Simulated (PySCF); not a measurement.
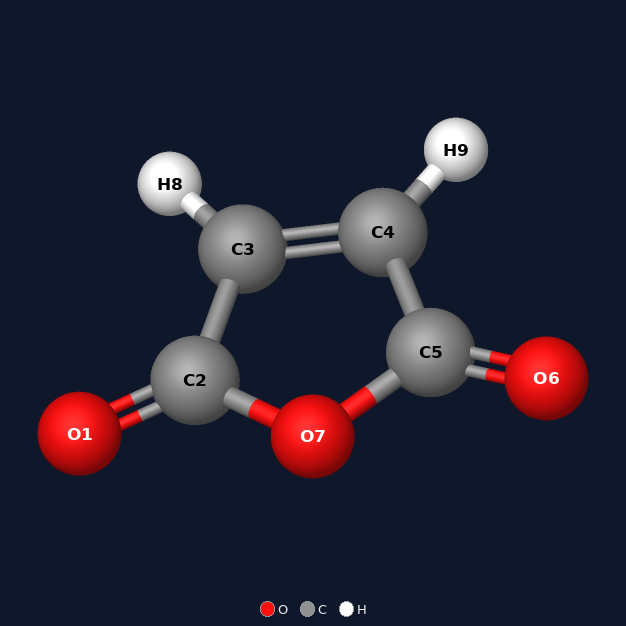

Atoms carry their numbers in the input. The geometry was computed by an optimisation with PBE0-D3(BJ)/def2-SVP. No frequency run is at hand to confirm it as a minimum.

Which atoms are bonded, and how long are the bonds?

```
 bond  length (Å)   order
O1–C2       1.188  double
C2–C3       1.489  single
C2–O7       1.376  single
C3–C4       1.335  double
C3–H8       1.089  single
C4–C5       1.489  single
C4–H9       1.089  single
C5–O6       1.188  double
C5–O7       1.376  single
```

The PBE0-D3(BJ)/def2-SVP geometry optimisation behind this (9 atoms in its input) took 14 s on one thread (processor not recorded).
